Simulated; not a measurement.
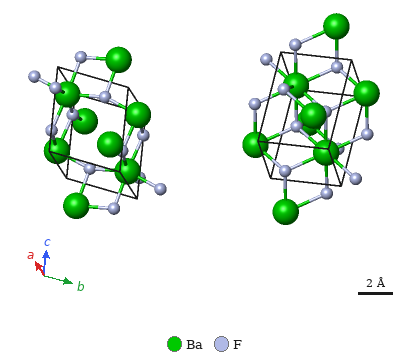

Two geometries of solid BaF$_{2}$ (built on the TiO2-15 type type), drawn at one scale. One is the start of a relaxation, the other its converged end. A ball-and-stick model of the cell of the calculation, seen from a free direction.

Method: DFT, PBEsol, plane waves, PAW. Set-up: plane-wave cutoff 420 eV; k-point mesh 6 × 6 × 4; occupations fermi dirac; smearing width 0.03 eV; no spin polarisation; cell and atoms relaxed; force threshold 0.01 eV/Å; at most 120 steps.

Which geometry has the lower energy?

Answer. The right one is the relaxed one. The largest moves relative to the cell, 1.29 Å, are those of F atoms. Largest moves by element: F 1.29 Å, Ba 0.71 Å. The drawn cell changes as follows: a = b 4.583 → 4.340 Å (−5.3 %), c 6.553 → 6.137 Å (−6.3 %), α 109.9° → 90.0°, β 109.9° → 90.0°; the volume changes by −4.2 %. Near-neighbour distances that change, for instance: Ba–F 5.091 → 2.658 Å, Ba–F 2.315 → 2.657 Å, Ba–F 2.366 → 2.658 Å, Ba–F 2.398 → 2.657 Å. New bonds form: Ba–F (5.09 → 2.66 Å). Among the angles between lasting bonds that change: F–Ba–F 104.0° → 180.0°, F–Ba–F 176.0° → 109.4°, F–Ba–F 156.5° → 109.5°. The space group (tolerance 0.01 Å) goes from C2/c (No. 15) to Fm-3m (No. 225). Over 29 accepted moves (35 points after the start) the energy falls by 2.805 eV per cell of the calculation. The largest force component goes from 0.39 to 0.00053 eV/Å. The pressure goes from 20.95 to 0.00 GPa. The line search rejected the trial steps at points 10, 17 of the run. The SCF was repeated 4 times at an unchanged geometry on a basis and grid sized afresh for the cell, which shifted the energy by 0.239 eV per cell of the calculation at most.

Timing: the PBEsol relaxation behind this (6 atoms in its input) needed 84 s (wall time) on 2 threads of Intel Xeon 6975P-C (Granite Rapids), with a peak memory of 0.53 GiB. Command: `dft run input.yaml --threads 2 --pin off --max-ram 2211MiB --backend cpu --events-out ev --progress --plain --runs-dir out`. The host was shared, and the program was a development build.
